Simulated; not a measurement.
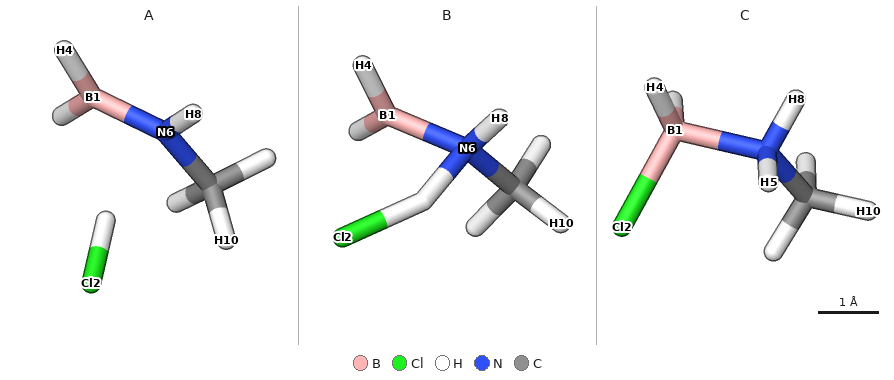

Three geometries of CH7BClN: a saddle point and the two minima that it joins, in shuffled order. The picture is a stick view, seen at a tilt. Sticks join atoms that are closer than about 1.2 times the sum of their covalent radii (a little more with hydrogen).

Stationary points at PBE0-D4/def2-TZVP, single-point energies with PBE0-D4 (def2-TZVPP where no basis is named). The energies are electronic, without zero-point or thermal terms, and both ends are the minima reached downhill from the saddle, with any fragments still in contact.

**Identify the saddle point and describe the reaction.**

Frame B is the saddle point. Counted by bonded pieces, C holds CH₇BClN and A holds CH₆BN + HCl. From C over the saddle to A, a bond forms: Cl–H (2.81 → 1.53 → 1.29 Å). Bonds break: B–Cl (1.86 → 2.56 → 3.82 Å), H–N (1.02 → 1.32 → 2.12 Å). The saddle has one imaginary mode, 1014i cm⁻¹. With PBE0-D4 the barrier is 32.2 kcal/mol from C and 14.2 kcal/mol from A, and A lies 18.0 kcal/mol above C.

Wall-clock times with 11 atoms in the input: PBE0-D4/def2-TZVPP (3 runs), 2.3 to 2.4 s each; PBE0-D4/def2-TZVP vibrational analysis (3 runs), 1.7 to 1.8 min each. They ran on 4 threads of Arm Neoverse V1. Each time covers all that its run computed. The hosts were shared, and the program was a development build.
